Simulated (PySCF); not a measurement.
## What a change does: NMR shielding calculation on C3H6ClNSi

System: C3H6ClNSi.
Method of run A: GIAO PBE0/6-31G* NMR shielding, non-relativistic, gas phase (PySCF 2.14.0).

The geometry comes from this level: PBE0-D3(BJ)/def2-SVP. Text and figures count atoms from 1; the logs count them from 0 in places.

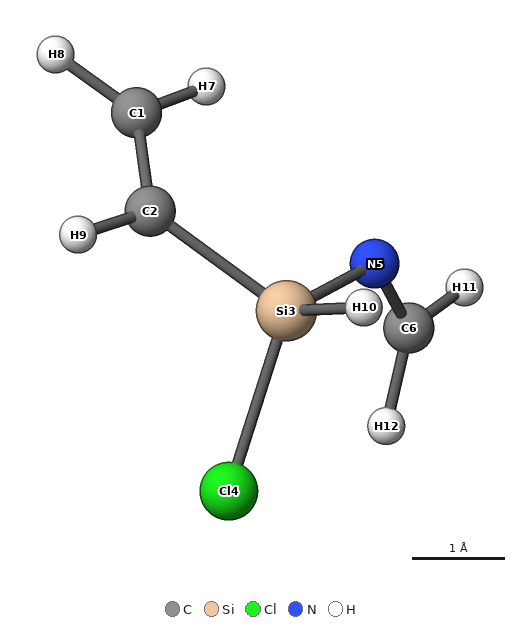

Figure 1. The input geometry (ball-and-stick view, seen at a tilt; atoms are numbered from 1 in the order of the input).

## Input file, run A
```
{"job": {"kind": "nmr", "xc": "PBE0", "basis": "6-31G*", "pop": true}, "charge": 0, "multiplicity": 1}
C      0.250497    -2.012479     1.050944
C     -0.176395    -3.264565     0.849381
Si    -1.725452    -3.642187    -0.094586
Cl    -2.920834    -4.907974     1.059969
N     -2.539688    -2.140927    -0.435158
C     -3.724279    -1.834307    -0.127320
H     -0.301816    -1.152763     0.656438
H      1.164632    -1.795782     1.614705
H      0.403494    -4.100033     1.261920
H     -1.483119    -4.344205    -1.381665
H     -4.131444    -0.841791    -0.394488
H     -4.417286    -2.510548     0.415095
```

The first line tells a small driver script what to run in PySCF; the rest is the geometry in Å.

Launched with:
```bash
OMP_NUM_THREADS=1 python <driver script> task.json out
```

Hardware: 1 CPU thread, shared host.

## Output (run A)
```
coarse grid: 11288 points
cycle   1  E = -921.8784183277  dE =  5.184e-01  |g| = 4.623e-01  |ddm| = 3.242e+00
cycle   2  E = -921.8284137269  dE =  5.000e-02  |g| = 6.627e-01  |ddm| = 1.076e+00
cycle   3  E = -921.9307578772  dE = -1.023e-01  |g| = 1.366e-01  |ddm| = 6.465e-01
cycle   4  E = -921.9352787736  dE = -4.521e-03  |g| = 2.145e-02  |ddm| = 1.384e-01
cycle   5  E = -921.9353992469  dE = -1.205e-04  |g| = 4.307e-03  |ddm| = 2.807e-02
cycle   6  E = -921.9354049035  dE = -5.657e-06  |g| = 9.659e-04  |ddm| = 6.825e-03
final grid: 100520 points
cycle   7  E = -921.8737319434  dE = -1.582e-05  |g| = 6.725e-03  |ddm| = 1.676e-02
cycle   8  E = -921.8737280745  dE =  3.869e-06  |g| = 7.886e-03  |ddm| = 1.441e-02
cycle   9  E = -921.8737439708  dE = -1.590e-05  |g| = 1.482e-03  |ddm| = 8.137e-03
cycle  10  E = -921.8737444931  dE = -5.223e-07  |g| = 2.078e-04  |ddm| = 1.266e-03
cycle  11  E = -921.8737445027  dE = -9.572e-09  |g| = 6.384e-05  |ddm| = 2.540e-04
cycle  12  E = -921.8737445036  dE = -8.695e-10  |g| = 3.670e-05  |ddm| = 8.835e-05
cycle  13  E = -921.8737445039  dE = -3.290e-10  |g| = 6.338e-06  |ddm| = 3.244e-05
converged SCF energy = -921.8737445039

GIAO shielding tensors (ppm)
atom      isotropic    diamagn.    paramagn.     s11        s22        s33       span
  0 C       58.051     260.687    -202.636    -56.383     53.304    177.232    233.614
  1 C       69.465     254.174    -184.709    -33.057     65.843    175.607    208.664
  2 Si     413.062     881.047    -467.985    368.962    433.272    436.952     67.989
  3 Cl     967.236    1144.433    -177.197    921.520    965.130   1015.056     93.536
  4 N      -92.798     325.454    -418.253   -421.119   -127.315    270.039    691.158
  5 C       29.523     252.905    -223.382    -56.511     -0.016    145.095    201.605
  6 H       25.652      36.271     -10.619     22.477     24.159     30.320      7.843
  7 H       25.588      31.180      -5.592     22.727     25.258     28.779      6.053
  8 H       25.853      26.668      -0.815     24.144     25.273     28.142      3.998
  9 H       26.130      26.749      -0.619     22.717     24.679     30.993      8.276
 10 H       23.406      31.330      -7.924     22.703     23.598     23.917      1.213
 11 H       23.460      25.097      -1.637     21.406     22.110     26.863      5.457
```

Run B used a changed input.

## The two runs side by side

```csv
quantity,run A,run B
outcome,converged,converged
total energy (hartree),−921.873745,−920.648404
HOMO (eV),−7.32,−7.39
LUMO (eV),−0.90,−1.15
dipole moment (D),1.55,1.61
shielding of C1 (ppm),58.1,37.6
shielding of C2 (ppm),69.5,54.9
shielding of Si3 (ppm),413.1,349.6
shielding of Cl4 (ppm),967.2,1023.5
shielding of N5 (ppm),−92.8,−156.7
shielding of C6 (ppm),29.5,7.1
shielding of H9 (ppm),25.9,26.7
SCF iterations,13,13
basis functions,104,74
wall time (shared host),10 s,6.5 s
```

Which change of the input explains these differences?

The change (lines with − go, lines with + come):
```diff
-"basis": "6-31G*"
+"basis": "pcSseg-0"
```

The total energy of run B is 768.9 kcal/mol higher, which measures the change of settings and not a stability. The HOMO goes from −7.32 to −7.39 eV. The LUMO goes from −0.90 to −1.15 eV. The dipole moment goes from 1.55 to 1.61 D. Of all shieldings, the largest change is that of N5, by −63.9 ppm. The number of SCF iterations is the same. The basis functions go from 104 to 74.

## Output (run B)
```
coarse grid: 11288 points
cycle   1  E = -920.5299340773  dE =  4.513e-01  |g| = 4.273e-01  |ddm| = 3.622e+00
cycle   2  E = -920.4907369375  dE =  3.920e-02  |g| = 6.250e-01  |ddm| = 1.285e+00
cycle   3  E = -920.5774951346  dE = -8.676e-02  |g| = 1.326e-01  |ddm| = 6.771e-01
cycle   4  E = -920.5818167172  dE = -4.322e-03  |g| = 2.042e-02  |ddm| = 1.775e-01
cycle   5  E = -920.5819175121  dE = -1.008e-04  |g| = 2.639e-03  |ddm| = 2.785e-02
cycle   6  E = -920.5819190573  dE = -1.545e-06  |g| = 1.396e-03  |ddm| = 5.880e-03
final grid: 100520 points
cycle   7  E = -920.6483988857  dE = -1.344e-05  |g| = 4.238e-03  |ddm| = 1.811e-02
cycle   8  E = -920.6483963658  dE =  2.520e-06  |g| = 5.304e-03  |ddm| = 1.105e-02
cycle   9  E = -920.6484034464  dE = -7.081e-06  |g| = 1.145e-03  |ddm| = 6.423e-03
cycle  10  E = -920.6484037693  dE = -3.228e-07  |g| = 1.444e-04  |ddm| = 1.067e-03
cycle  11  E = -920.6484037734  dE = -4.154e-09  |g| = 7.322e-05  |ddm| = 2.253e-04
cycle  12  E = -920.6484037745  dE = -1.045e-09  |g| = 3.091e-05  |ddm| = 9.570e-05
cycle  13  E = -920.6484037747  dE = -2.487e-10  |g| = 2.573e-06  |ddm| = 3.718e-05
converged SCF energy = -920.6484037747

GIAO shielding tensors (ppm)
atom      isotropic    diamagn.    paramagn.     s11        s22        s33       span
  0 C       37.621     261.573    -223.952    -93.694     29.640    176.917    270.612
  1 C       54.902     267.785    -212.883    -62.055     51.061    175.700    237.754
  2 Si     349.575     876.211    -526.635    278.026    375.554    395.146    117.120
  3 Cl    1023.496    1144.459    -120.963   1002.259   1027.598   1040.631     38.372
  4 N     -156.691     328.697    -485.387   -582.355   -164.129    276.411    858.766
  5 C        7.143     249.507    -242.364    -90.471    -31.523    143.423    233.895
  6 H       26.178      33.475      -7.296     22.949     24.994     30.592      7.643
  7 H       25.939      31.452      -5.513     22.983     25.937     28.896      5.913
  8 H       26.664      30.024      -3.360     25.294     25.991     28.706      3.411
  9 H       26.281      26.172       0.109     21.942     24.345     32.556     10.614
 10 H       23.412      29.216      -5.804     22.845     23.304     24.088      1.242
 11 H       23.448      25.431      -1.982     22.391     22.612     25.342      2.952
```

Hardware used for the timed runs behind this: one thread of Arm Neoverse V1. The machines were shared with other jobs.
